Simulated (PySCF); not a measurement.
System: C₄H₉F₃Si (SMILES C[SiH2]CC(F)(F)CF).

The calculation's input:

```
{"job": {"kind": "nmr", "xc": "PBE0", "basis": "pcSseg-1"}, "charge": 0, "multiplicity": 1}
C      2.169695    -0.637154    -0.087286
Si     1.011836     0.263056     1.112682
C     -0.118467     1.478703     0.157428
C     -1.038523     0.831454    -0.843101
F     -0.328922     0.184581    -1.821567
F     -1.741959     1.786340    -1.533016
C     -2.024302    -0.188956    -0.263225
F     -2.444844     0.184455     0.979841
H      1.623644    -1.232048    -0.814337
H      2.783740     0.066815    -0.642894
H      2.838651    -1.302881     0.449677
H      1.771211     1.104142     2.044223
H      0.180732    -0.690947     1.855479
H     -0.743703     2.032034     0.856362
H      0.486169     2.207035    -0.384688
H     -2.906325    -0.267225    -0.906217
H     -1.525630    -1.157913    -0.169271
```

Run with:

```sh
OMP_NUM_THREADS=1 python probes_run.py task.json out
```

Geometry: GFN2-xTB.

The calculation used PBE0/pcSseg-1, SCF density, gas phase, non-relativistic (PySCF 2.14.0).

What can the converged electron density and electron localisation function tell about the bonding?

C–F (1.37 Å): the density is about 2.2 e/Å³ at the midpoint, with its minimum of 1.7 e/Å³ about 0.5 Å from C; the ELF peaks at about 0.85 between the atoms: a shared but strongly polarised pair.
C–C (1.51 Å): ρ at the midpoint is about 1.8 e/Å³; the ELF peaks at about 0.95 between the atoms (a shared electron pair).
C–Si (1.92 Å): ρ at the midpoint is about 0.89 e/Å³; the ELF peaks at about 0.95 between the atoms: a shared electron pair.
Si–H (1.47 Å): the density is about 0.81 e/Å³ at the midpoint; the ELF climbs to about 1 towards the hydrogen, as it does in any bond to H.

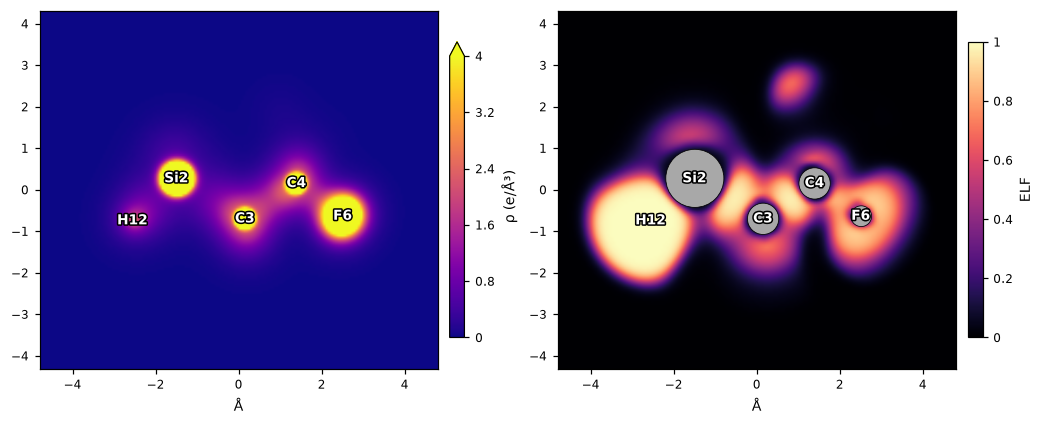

Computed electron density and electron localisation function on the plane of atoms C3, C4 and F6, in this order. Grey discs cover the atomic cores in the ELF map. 

The PBE0/pcSseg-1 NMR shielding run behind this (17 atoms in its input) took 62 s of wall time on one thread of Arm Neoverse N1, with a peak memory of 0.84 GiB. The host was shared with other jobs.
